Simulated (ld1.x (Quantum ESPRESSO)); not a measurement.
# P: a PAW potential and its near relatives

One potential is built and tested. Then a few of its settings are changed, to learn what that costs or gains.

Method: ld1.x (Quantum ESPRESSO) 7.5, PBE, non-relativistic.

## (1) Settings

Typed settings, in words:

| Item | Value |
| --- | --- |
| element | phosphorus (P, Z = 15) |
| type | PAW |
| frozen core | [Ne] |
| valence charge | 5 |
| reference configuration | 3s2 3p3 |
| partial waves | 3s (bound): rcut 1.20, rcutus 1.40 bohr; 3s channel at 0.7 Ry: rcut 1.20, rcutus 1.40 bohr; 3p (bound): rcut 1.50, rcutus 1.70 bohr; 3p channel at 0.9 Ry: rcut 1.50, rcutus 1.70 bohr |
| local potential | all-electron potential smoothed inside 1.30 bohr (lloc = -2) |
| core correction | not asked for |
| augmentation charge | PSQ, radius 1.20 bohr |

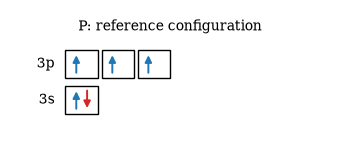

The outer shells as boxes. The arrows follow Hund's rule for the drawing; the calculation itself is spin-unpolarised.

The nodes and maxima of the atom's own shells, from an earlier all-electron run, set the scale for the radii.

All-electron outer shells of the reference configuration (PBE, non-relativistic, ld1.x):

| shell | level (eV) | outermost node (bohr) | outermost maximum (bohr) |
| --- | --- | --- | --- |
| 2s | -173.06 | 0.14 | 0.42 |
| 2p | -124.51 | – | 0.36 |
| 3s | -13.90 | 0.66 | 1.58 |
| 3p | -5.52 | 0.64 | 1.83 |

## (2) Generation of the first potential

P.in reads:

```
 &input
   title='P', zed=15., rel=0, dft='PBE', iswitch=3,
   config='[Ne] 3s2 3p3',
   nld=2, rlderiv=1.85, eminld=-3.0, emaxld=5.0, deld=0.02
 /
 &inputp
   pseudotype=3, lpaw=.true., tm=.true., lloc=-2, rcloc=1.30,
   nlcc=.false.,
   which_augfun='PSQ', rmatch_augfun=1.20,
   file_pseudopw='P.UPF', file_wfcaegen='ae.wfc', file_wfcncgen='nc.wfc', file_beta='beta', file_chi='chi', file_wfcusgen='us.wfc'
 /
4
3S  1  0   2.00   0.00  1.20  1.40  0.0
3S  1  0   0.00   0.70  1.20  1.40  0.0
3P  2  1   3.00   0.00  1.50  1.70  0.0
3P  2  1   0.00   0.90  1.50  1.70  0.0
 &test
   configts(1)='3s2 3p3'
 /
```

On the command line:

```
ld1.x < P.in > P.out
```

Output in P.out (without the banner and most projector matrices):

```text
     Program LD1 v.7.5
     --------------------------- All-electron run ----------------------------

     P

     atomic number is 15.00
     dft =PBE   lsd =0 sic =0 latt =0  beta=0.20 tr2=1.0E-14
     Exchange-correlation= PBE
                           (   1   4   3   4   0   0   0)
     mesh =1147 r(mesh) = 101.18493 a.u. xmin = -7.00 dx = 0.01250
     1 Ry =  13.60569312 eV

     n l     nl                  e(Ry)          e(Ha)          e(eV)
     1 0     1S 1( 2.00)      -152.7160       -76.3580     -2077.8067
     2 0     2S 1( 2.00)       -12.7198        -6.3599      -173.0613
     2 1     2P 1( 6.00)        -9.1512        -4.5756      -124.5080
     3 0     3S 1( 2.00)        -1.0213        -0.5106       -13.8952
     3 1     3P 1( 3.00)        -0.4055        -0.2028        -5.5176

     final scf error:  1.8E-15 reached in  26 iterations

     Etot =    -682.095522 Ry,    -341.047761 Ha,   -9280.382359 eV

     Ekin =     681.146967 Ry,     340.573484 Ha,    9267.476609 eV
     Encl =   -1623.813718 Ry,    -811.906859 Ha,  -22093.111137 eV
     Eh   =     306.420233 Ry,     153.210117 Ha,    4169.059659 eV
     Exc  =     -45.849005 Ry,     -22.924502 Ha,    -623.807490 eV

     normalization and overlap integrals

     s(1S/1S) =  1.000000  <r> =   0.1040  <r2> =    0.0145  r(max) =   0.0684
     s(2S/2S) =  1.000000  <r> =   0.5217  <r2> =    0.3244  r(max) =   0.4187
     s(2P/2P) =  1.000000  <r> =   0.4858  <r2> =    0.2963  r(max) =   0.3559
     s(3S/3S) =  1.000000  <r> =   1.9015  <r2> =    4.2098  r(max) =   1.5753
     s(3P/3P) =  1.000000  <r> =   2.3723  <r2> =    6.7831  r(max) =   1.8302

     ------------------------ End of All-electron run ------------------------

     --------------------- Generating PAW atomic setup --------------------

      Generating local potential from pseudized AE potential:
      Matching radius rcloc =   1.3000
      Enforcing V''(0)=0 (lloc=-2)

      Local pseudo, rcloc= 1.306 Estimated cut-off energy=    16.22 Ry

      Computing core charge for PAW:

       r > 0.99 : true rho core
       r < 0.99 : rho core = a sin(br)/r    a=   4.07  b=   2.73

      Integrated core pseudo-charge :   1.88
      Wfc-us  3S rcutus= 1.408  Estimated cut-off energy=    21.52 Ry
      Wfc-us  3S rcutus= 1.408  Estimated cut-off energy=    23.96 Ry
      Wfc-us  3P rcutus= 1.719  Estimated cut-off energy=    25.05 Ry
      Wfc-us  3P rcutus= 1.719  Estimated cut-off energy=    27.55 Ry

     Required augmentation: PSQ   radius:    1.200000

     Q pseudized with Bessel functions
     Expected ecutrho=     174.7985 due to l1=  1   l2=  1

     Estimated PAW energy =  -54.990519 Ryd

     The PAW screened D coefficients
     0.70746     0.78085     0.00000     0.00000
     0.78085     0.85874     0.00000     0.00000
     0.00000     0.00000     0.30361     0.30959
     0.00000     0.00000     0.30959     0.31810

     The PAW descreened D coefficients (US)
     0.83205     0.87039     0.00000     0.00000
     0.87039     0.90958     0.00000     0.00000
     0.00000     0.00000     0.29850     0.29166
     0.00000     0.00000     0.29166     0.28756

     ------------------- End of pseudopotential generation -------------------

     [... the all-electron block is printed once more ...]


     Computing logarithmic derivative in   1.84176
     Computing logarithmic derivative in   1.84176
     Computing the partial wave expansion
     R is outside the sphere for l=    0 j= 0.00
     R is outside the sphere for l=    0 j= 0.00
     R is outside the sphere for l=    1 j= 0.00
     R is outside the sphere for l=    1 j= 0.00

     ---------------------- Testing the pseudopotential ----------------------

     P

     atomic number is 15.00   valence charge is  5.00
     dft = SLA  PW   PBX  PBC   lsd =0 sic =0 latt =0  beta=0.20 tr2=1.0E-14
     mesh =1147 r(mesh) = 101.18493 xmin = -7.00 dx = 0.01250

     n l     nl             e AE (Ry)        e PS (Ry)    De AE-PS (Ry)
     1 0     3S   1( 2.00)       -1.02128       -1.02123       -0.00005
     2 1     3P   1( 3.00)       -0.40553       -0.40549       -0.00004

     eps = 9.8E-15  iter =  8

     Etot =    -682.095522 Ry,    -341.047761 Ha,   -9280.382359 eV
     Etotps =   -54.990268 Ry,     -27.495134 Ha,    -748.180713 eV

     Ekin =      17.046385 Ry,       8.523193 Ha,     231.927886 eV
     Encl =     -36.616783 Ry,     -18.308392 Ha,    -498.196715 eV
     Ehrt =      10.428921 Ry,       5.214460 Ha,     141.892693 eV
     Ecxc =     -45.848791 Ry,     -22.924395 Ha,    -623.804576 eV

     ---------------------- End of pseudopotential test ----------------------
```

It took 1 s on 1 thread, shared host. This counts the later configuration tests of the new file too.

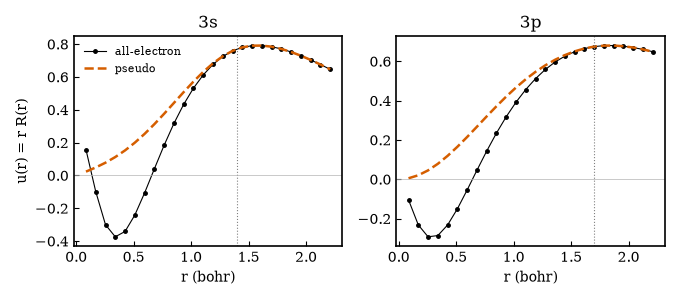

All-electron and pseudo partial waves (3s, 3p), with the matching radii dotted. The curves join 26 sampled radii.

## (3) Testing the new file in other configurations

P.test.in reads:

```
 &input
   title='P', zed=15., rel=0, dft='PBE', iswitch=2,
   config='[Ne] 3s2 3p3'
 /
 &test
   file_pseudo='P.UPF', nconf=8,
   configts(1)='3s2 3p3',
   configts(2)='3s2 3p2',
   configts(3)='3s2 3p1',
   configts(4)='3s2 3p0',
   configts(5)='3s1 3p3',
   configts(6)='3s1 3p4',
   configts(7)='3s0 3p5',
   configts(8)='3s2 3p3.3'
 /
```

On the command line:

```
ld1.x < P.test.in > P.test.out
```

P.test.out, the pseudopotential blocks:

```text
     ---------------------- Testing the pseudopotential ----------------------

     P

     atomic number is 15.00   valence charge is  5.00
     dft =SLA  PW   PBX  PBC   lsd =0 sic =0 latt =0  beta=0.20 tr2=1.0E-14
     mesh =1147 r(mesh) = 101.18493 xmin = -7.00 dx = 0.01250

     n l     nl             e AE (Ry)        e PS (Ry)    De AE-PS (Ry)
     1 0     3S   1( 2.00)       -1.02128       -1.02123       -0.00005
     2 1     3P   1( 3.00)       -0.40553       -0.40549       -0.00004

     eps = 9.8E-15  iter =  8

     Etot =    -682.095522 Ry,    -341.047761 Ha,   -9280.382358 eV
     Etotps =   -54.990268 Ry,     -27.495134 Ha,    -748.180713 eV

     Ekin =      17.046385 Ry,       8.523193 Ha,     231.927886 eV
     Encl =     -36.616783 Ry,     -18.308392 Ha,    -498.196715 eV
     Ehrt =      10.428921 Ry,       5.214460 Ha,     141.892693 eV
     Ecxc =     -45.848791 Ry,     -22.924395 Ha,    -623.804576 eV

     ---------------------- End of pseudopotential test ----------------------

     ---------------------- Testing the pseudopotential ----------------------

     P

     [...]
     n l     nl             e AE (Ry)        e PS (Ry)    De AE-PS (Ry)
     1 0     3S   1( 2.00)       -1.70559       -1.70556       -0.00003
     2 1     3P   1( 2.00)       -1.04566       -1.04560       -0.00007

     eps = 1.0E-15  iter = 13

     Etot =    -681.379515 Ry,    -340.689758 Ha,   -9270.640584 eV
     Etotps =   -54.274338 Ry,     -27.137169 Ha,    -738.439981 eV
     dEtot_ae =       0.716007 Ry
     dEtot_ps =       0.715931 Ry,   Delta E=       0.000077 Ry

     [...]
     ---------------------- End of pseudopotential test ----------------------

     ---------------------- Testing the pseudopotential ----------------------

     P

     [...]
     n l     nl             e AE (Ry)        e PS (Ry)    De AE-PS (Ry)
     1 0     3S   1( 2.00)       -2.48884       -2.48917        0.00034
     2 1     3P   1( 1.00)       -1.78494       -1.78507        0.00013

     eps = 7.4E-15  iter = 18

     Etot =    -679.971336 Ry,    -339.985668 Ha,   -9251.481330 eV
     Etotps =   -52.866195 Ry,     -26.433098 Ha,    -719.281228 eV
     dEtot_ae =       2.124186 Ry
     dEtot_ps =       2.124073 Ry,   Delta E=       0.000113 Ry

     [...]
     ---------------------- End of pseudopotential test ----------------------

     ---------------------- Testing the pseudopotential ----------------------

     P

     [...]
     n l     nl             e AE (Ry)        e PS (Ry)    De AE-PS (Ry)
     1 0     3S   1( 2.00)       -3.34445       -3.34751        0.00306
     2 1     3P   1( 0.00)       -2.59869       -2.60160        0.00291

     eps = 6.5E-16  iter = 13

     Etot =    -677.784790 Ry,    -338.892395 Ha,   -9221.731854 eV
     Etotps =   -50.678547 Ry,     -25.339273 Ha,    -689.516755 eV
     dEtot_ae =       4.310733 Ry
     dEtot_ps =       4.311721 Ry,   Delta E=      -0.000989 Ry

     [...]
     ---------------------- End of pseudopotential test ----------------------

     ---------------------- Testing the pseudopotential ----------------------

     P

     [...]
     n l     nl             e AE (Ry)        e PS (Ry)    De AE-PS (Ry)
     1 0     3S   1( 1.00)       -1.75543       -1.75563        0.00019
     2 1     3P   1( 3.00)       -1.08876       -1.08883        0.00006

     eps = 1.3E-16  iter = 11

     Etot =    -680.716156 Ry,    -340.358078 Ha,   -9261.615121 eV
     Etotps =   -53.610890 Ry,     -26.805445 Ha,    -729.413314 eV
     dEtot_ae =       1.379367 Ry
     dEtot_ps =       1.379378 Ry,   Delta E=      -0.000012 Ry

     [...]
     ---------------------- End of pseudopotential test ----------------------

     ---------------------- Testing the pseudopotential ----------------------

     P

     [...]
     n l     nl             e AE (Ry)        e PS (Ry)    De AE-PS (Ry)
     1 0     3S   1( 1.00)       -1.07231       -1.07234        0.00003
     2 1     3P   1( 4.00)       -0.44656       -0.44654       -0.00002

     eps = 2.6E-16  iter = 11

     Etot =    -681.474659 Ry,    -340.737329 Ha,   -9271.935075 eV
     Etotps =   -54.369384 Ry,     -27.184692 Ha,    -739.733161 eV
     dEtot_ae =       0.620864 Ry
     dEtot_ps =       0.620884 Ry,   Delta E=      -0.000020 Ry

     [...]
     ---------------------- End of pseudopotential test ----------------------

     ---------------------- Testing the pseudopotential ----------------------

     P

     [...]
     n l     nl             e AE (Ry)        e PS (Ry)    De AE-PS (Ry)
     1 0     3S   1( 0.00)       -1.11900       -1.11910        0.00010
     2 1     3P   1( 5.00)       -0.48438       -0.48439        0.00001

     eps = 1.6E-15  iter = 13

     Etot =    -680.844384 Ry,    -340.422192 Ha,   -9263.359749 eV
     Etotps =   -53.739033 Ry,     -26.869517 Ha,    -731.156797 eV
     dEtot_ae =       1.251139 Ry
     dEtot_ps =       1.251235 Ry,   Delta E=      -0.000096 Ry

     [...]
     ---------------------- End of pseudopotential test ----------------------

     ---------------------- Testing the pseudopotential ----------------------

     P

     [...]
     n l     nl             e AE (Ry)        e PS (Ry)    De AE-PS (Ry)
     1 0     3S   1( 2.00)       -0.84180       -0.84177       -0.00004
     2 1     3P   1( 3.30)       -0.23863       -0.23861       -0.00003

     eps = 3.6E-15  iter = 11

     Etot =    -682.191802 Ry,    -341.095901 Ha,   -9281.692309 eV
     Etotps =   -55.086535 Ry,     -27.543267 Ha,    -749.490489 eV
     dEtot_ae =      -0.096280 Ry
     dEtot_ps =      -0.096267 Ry,   Delta E=      -0.000013 Ry

     [...]
     ---------------------- End of pseudopotential test ----------------------
```

The tests as a table, with energies relative to 3s2 3p3.

| valence configuration | charge | ΔE all-electron (eV) | error AE − PS (meV) |
| --- | --- | --- | --- |
| 3s2 3p2 | +1 | 9.742 | +1.0 |
| 3s2 3p1 | +2 | 28.901 | +1.5 |
| 3s2 3p0 | +3 | 58.651 | -13 |
| 3s1 3p3 | +1 | 18.767 | -0.2 |
| 3s1 3p4 | 0 | 8.447 | -0.3 |
| 3s0 3p5 | 0 | 17.023 | -1.3 |
| 3s2 3p3.3 | -0.3 | -1.310 | -0.2 |

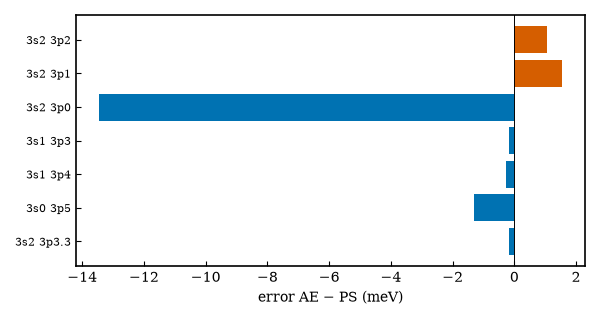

Error of the potential in each test configuration.

(Continued in part 2 of 2.)
